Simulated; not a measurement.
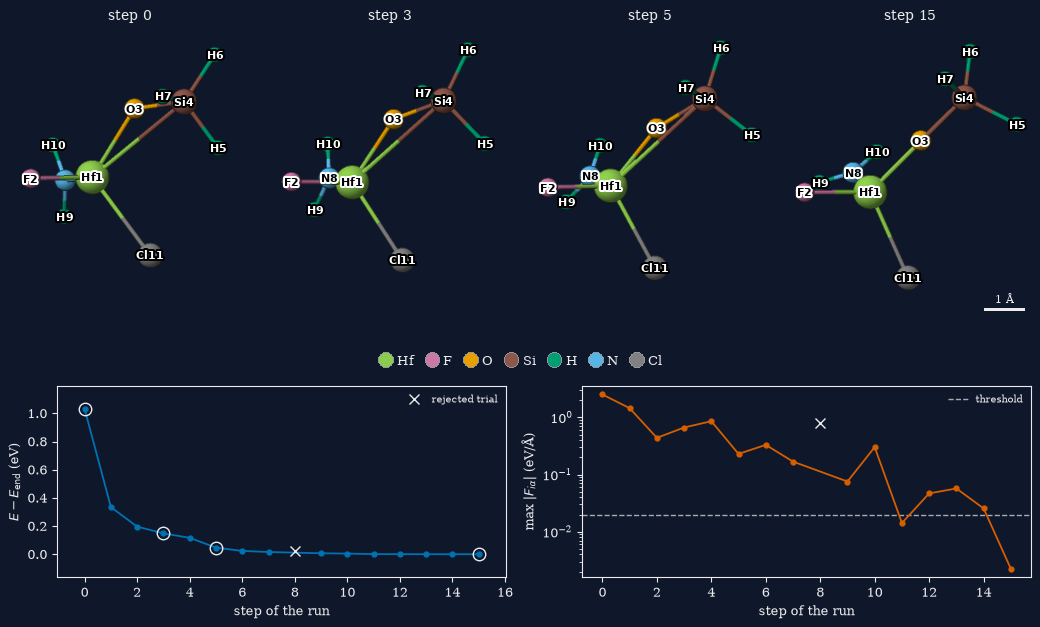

Frames of a relaxation of HfSiNH$_{5}$OClF, marked on the history of the run. The picture is a ball-and-stick view, seen from a free direction.

The run prepares the start of a later molecular dynamics calculation, from a guessed geometry.

Computed with RKS PBE/def2-SVP.

Input file:
```yaml
crystal:
  periodic: [false, false, false]
  atoms:
    - { symbol: Hf, position_ang: [0.0, 0.0, 0.0] }
    - { symbol: F, position_ang: [0.0, 0.0, 1.98] }
    - { symbol: O, position_ang: [1.952, 0.0, -0.6893] }
    - { symbol: Si, position_ang: [2.8584, -1.3762, -1.0165] }
    - { symbol: H, position_ang: [2.0275, -2.3521, -1.7156] }
    - { symbol: H, position_ang: [3.9996, -1.0202, -1.8547] }
    - { symbol: H, position_ang: [3.3369, -1.9538, 0.2361] }
    - { symbol: "N", position_ang: [-1.0409, 1.8034, -0.7359] }
    - { symbol: H, position_ang: [-2.061, 1.7482, -1.0186] }
    - { symbol: H, position_ang: [-0.5204, 2.7241, -0.8065] }
    - { symbol: Cl, position_ang: [-1.1869, -2.0563, -0.8392] }
basis:
  gaussian: { orbitals: def2-SVP }
hamiltonian:
  xc: pbe
relax:
  f_tol: 0.02
  max_steps: 40
```

Launched with:
```bash
dft run input.yaml --threads 4 --pin off --max-ram 5120MiB --backend cpu --events-out ev --progress --plain --runs-dir out
```

Describe the path.

Answer. The atom that moves furthest after the best rigid fit is H10 (1.13 Å). Largest moves by element: H 1.13 Å, O 0.92 Å, Cl 0.87 Å, F 0.42 Å, Hf 0.39 Å, N 0.38 Å. Among the contacts that change: Hf1–Si4 3.331 → 3.626 Å, Hf1–N8 2.208 → 2.026 Å, Hf1–Cl11 2.518 → 2.386 Å, Hf1–O3 2.070 → 1.945 Å. Bond angles that change, for instance: Hf1–O3–Si4 125.0° → 176.0°, H9–N8–H10 120.0° → 108.2°, Hf1–N8–H10 120.0° → 126.4°. Among other motions, groups turn about Hf1–N8 by about 65°. The energy falls by 1.031 eV in 14 accepted moves (15 points after the start). Largest force component: 2.5 eV/Å at the start, 0.0023 eV/Å at the end. The line search rejected the trial step at point 8 of the run, counted from 0. The forces were under the threshold at step 11 (counted from 0), but the run went on from there. From step 0 to 3: H10 moves most (0.38 Å), energy −0.883 eV. From step 3 to 5: H10 moves most (0.32 Å), energy −0.101 eV. From step 5 to 15: H9 moves most (0.55 Å), energy −0.047 eV.

Timing: the PBE/def2-SVP relaxation behind this (11 atoms in its input) took 31 s (wall time) on 4 threads of Intel Xeon at 2.6 GHz (Ice Lake), with a peak memory of 0.26 GiB. The host was shared, so the time is rough. The program was a development build.
